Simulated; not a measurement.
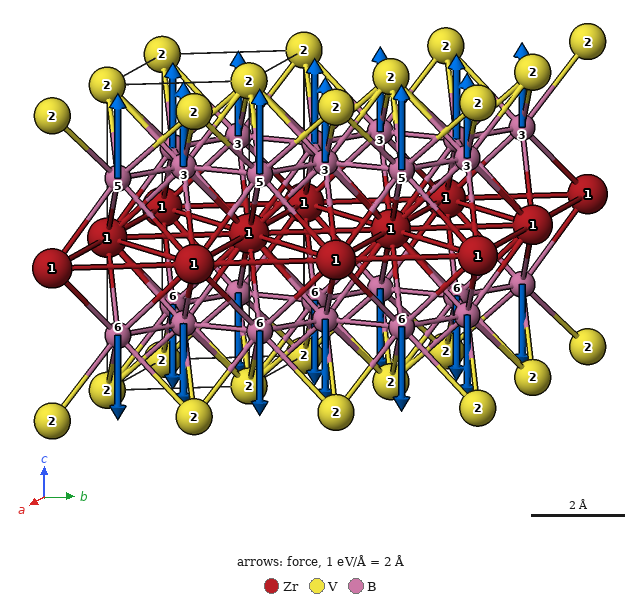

Starting geometry of crystalline ZrVB4 (a generated structure, set up in P6/mmm) (coarse preliminary run) with the computed forces as blue arrows. A ball-and-stick model of the cell of the calculation, repeated 2 × 3 × 1 with one cell outlined, seen slightly off an axis.

These are results of an electronic-structure code, DFT PBE, scalar-relativistic, plane waves, PAW, not measurements.

Input
```yaml
crystal:
  lattice:
    - [3.09752763, 0.0, 0.0]
    - [-1.548763815, 2.6825376165, 0.0]
    - [0.0, 0.0, 6.7959586373]
  atoms:
    - { symbol: Zr, position: [0.0, 0.0, 0.5] }
    - { symbol: V, position: [0.0, 0.0, 0.0] }
    - { symbol: B, position: [0.3333333333, 0.6666666667, 0.75738633] }
    - { symbol: B, position: [0.3333333333, 0.6666666667, 0.24261367] }
    - { symbol: B, position: [0.6666666667, 0.3333333333, 0.75738633] }
    - { symbol: B, position: [0.6666666667, 0.3333333333, 0.24261367] }
basis:
  ecutwfc: 420
kpoints:
  mp_grid: { grid: [6, 6, 4] }
hamiltonian:
  xc: pbe
scf:
  occupations: { method: gaussian, width: 0.1 }
output:
  forces: true
  stress: true
  eigenvalues: true
relax:
  adjacent_minimum: "off"
  f_tol: 0.05
  max_steps: 80
  cell: { stress_tol: 0.5 }
```

Command:
```bash
dft run input.yaml --threads 1 --pin off --max-ram 3072MiB --backend cpu --events-out ev --progress --plain --runs-dir out
```

Q: What follows when this structure is relaxed?

A: It isn't relaxed: the largest force vector, on B atoms, is 0.95 eV/Å. The atoms end up moving mostly along the starting forces (cosine between the two patterns 1.00). The largest moves relative to the cell, 0.10 Å, are those of B3, B4, B5 and B6. B3 goes along +c. Zr and V stay in place. Cell: a = b 3.098 → 3.081 Å (−0.5 %), c 6.796 → 6.596 Å (−2.9 %). Volume −4.0 %. Near-neighbour distances that change, for instance: V2–B3 2.432 → 2.327 Å, Zr1–B3 2.502 → 2.529 Å, Zr1–Zr1 3.098 → 3.081 Å, B3–B5 1.788 → 1.779 Å. The space group stays P6/mmm (No. 191). The energy falls by 0.285 eV per cell of the calculation in 3 accepted moves (4 points after the start). Largest force component: 0.95 eV/Å at the start, 0.0014 eV/Å at the end. The pressure goes from −7.09 to −0.10 GPa. At 1 point the geometry stayed and the basis and grid were re-selected for the new cell (energy shift of 2.5 meV per cell of the calculation at most each time). The run took 5.4 s on 1 thread of Intel(R) Xeon(R) 6975P-C (Granite Rapids), with other jobs on the host, peak memory 0.44 GiB.
